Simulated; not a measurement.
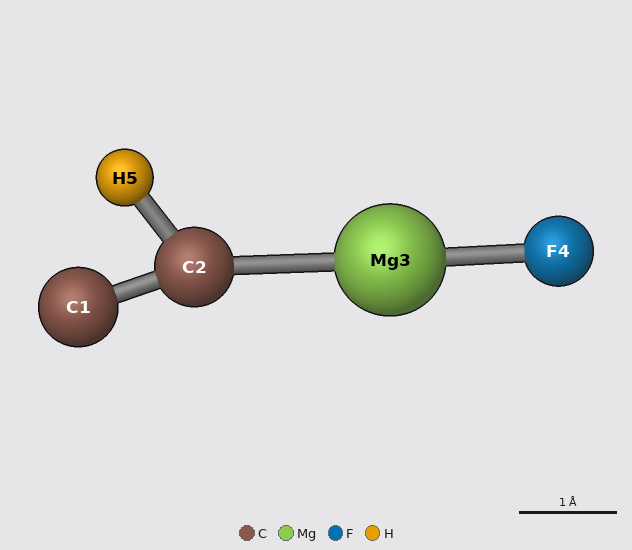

Orthographic view with a scale bar. Computed geometry: PBE0-D4/def2-TZVP optimisation. No frequency run is at hand to confirm it as a minimum.

Give an XYZ file in the frame of the picture: x to the right, y up, z towards the viewer, origin at the mean of the atomic positions.

```xyz
5
C2HFMg
C   -1.97  -0.56   0.07
C   -0.77  -0.15   0.03
Mg   1.25  -0.08  -0.06
F    2.99   0.01  -0.13
H   -1.49   0.78   0.08
```

Time and hardware: the PBE0-D4/def2-TZVP run behind this (5 atoms in its input) needed 8.5 s of wall time on 2 threads of Intel Xeon 6975P-C. The host was shared, so the time is rough. The program was a development build.
